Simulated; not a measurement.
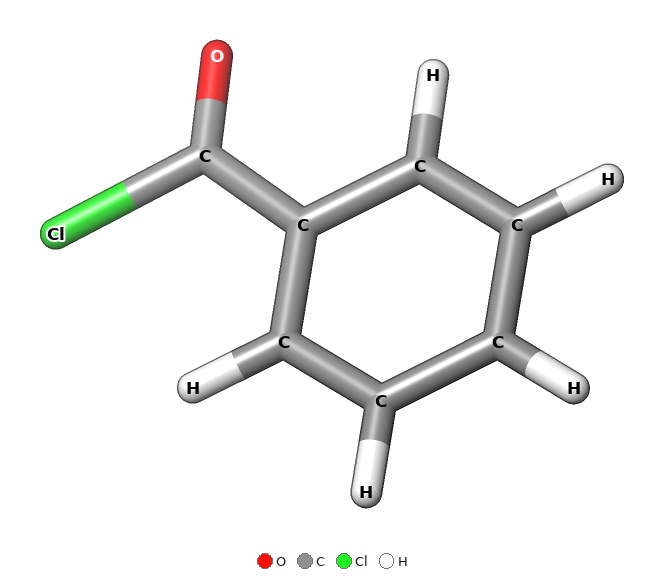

The structure as it stands in the input.

Input:

```yaml
crystal:
  periodic: [false, false, false]
  atoms:
    - {symbol: O, position_ang: [2.592764, -1.669792, -0.649406]}
    - {symbol: C, position_ang: [1.662364, -1.615555, 0.082421]}
    - {symbol: Cl, position_ang: [1.488970, -2.853576, 1.360573]}
    - {symbol: C, position_ang: [0.594540, -0.596628, 0.046807]}
    - {symbol: C, position_ang: [0.702566, 0.382685, -0.941801]}
    - {symbol: C, position_ang: [-0.256685, 1.371975, -1.041664]}
    - {symbol: C, position_ang: [-1.327834, 1.390712, -0.157683]}
    - {symbol: C, position_ang: [-1.437565, 0.418721, 0.825739]}
    - {symbol: C, position_ang: [-0.479551, -0.575118, 0.930764]}
    - {symbol: H, position_ang: [1.545739, 0.349076, -1.620242]}
    - {symbol: H, position_ang: [-0.171239, 2.131397, -1.809738]}
    - {symbol: H, position_ang: [-2.080140, 2.167241, -0.236374]}
    - {symbol: H, position_ang: [-2.273419, 0.434226, 1.514824]}
    - {symbol: H, position_ang: [-0.560487, -1.335364, 1.695770]}
basis:
  gaussian: {orbitals: "6-31G*"}
hamiltonian: {xc: {name: r2SCAN}, dispersion: d3bj}
md: {timestep: 2 fs, n_steps: 20, ensemble: nve, temperature: 300, initial_velocities: maxwell_boltzmann, seed: 732}
```

It was started with:

```sh
dft run in.yaml --threads 2 --pin off --events-out ev --progress --plain --max-ram 31744MiB --backend cpu
```

Result (its end):

```
mean field -21903.41978353 eV, -804.9358303735 hartree, gradient 1.9e-5 eV, S^2 0.000000; 1 other end points of the search recorded, 0 dependent functions left out
the calculation of the forces begins
reference -21903.41979143 eV, -804.9358306641 hartree; 36, 36 occupied and 113, 113 virtual orbitals, 1715 factors
md step    20: t =    40.00 fs  T =   134.7 K  F+E_penalty+E_count = -21903.54829928 eV  E_kin = 0.208865 eV  conserved = -21903.33943466 eV  (56 SCF iters, 3 dispersion substeps)
Total energy: -21903.54830719 eV, -804.9405535309 hartree
Atom 0 at     2.600291    -1.740137    -0.761013 Å, force    -1.429411     0.367532     1.835029 eV/Å
Atom 1 at     1.714047    -1.595200     0.065448 Å, force     0.779896    -0.848782    -1.571452 eV/Å
Atom 2 at     1.480734    -2.869719     1.424919 Å, force     0.444922     0.371924    -0.465439 eV/Å
Atom 3 at     0.634278    -0.597975     0.047335 Å, force    -0.605884     1.043509    -0.162733 eV/Å
Atom 4 at     0.689786     0.456187    -0.898941 Å, force     1.300896    -0.136532    -1.122342 eV/Å
Atom 5 at    -0.290016     1.455070    -1.027766 Å, force     1.624662    -0.480449    -0.179730 eV/Å
Atom 6 at    -1.364103     1.398887    -0.179164 Å, force    -1.183635     0.089697     0.016670 eV/Å
Atom 7 at    -1.440100     0.391537     0.780225 Å, force     0.647808    -0.263816     0.003642 eV/Å
Atom 8 at    -0.474736    -0.596325     0.920254 Å, force     0.672879    -0.722780     0.232661 eV/Å
Atom 9 at     1.543108     0.462211    -1.620814 Å, force    -0.571432     0.004820     0.726278 eV/Å
Atom 10 at    -0.097536     2.286491    -1.714528 Å, force    -0.354300    -0.344039    -0.027718 eV/Å
Atom 11 at    -2.220210     2.062089    -0.338028 Å, force     0.265259     0.140565     0.380472 eV/Å
Atom 12 at    -2.210466     0.419433     1.495109 Å, force    -1.299588    -0.082201     0.754747 eV/Å
Atom 13 at    -0.519187    -1.412652     1.674172 Å, force    -0.292072     0.860555    -0.420085 eV/Å
Dipole moment:    -0.628172     0.686994    -0.044474 e Å
```

Self-consistency was reached.

The run behind this (14 atoms in its input) needed 1.9 min (wall time) on 2 threads of AMD EPYC 7R13. The host was shared with other jobs. The program was a development build.
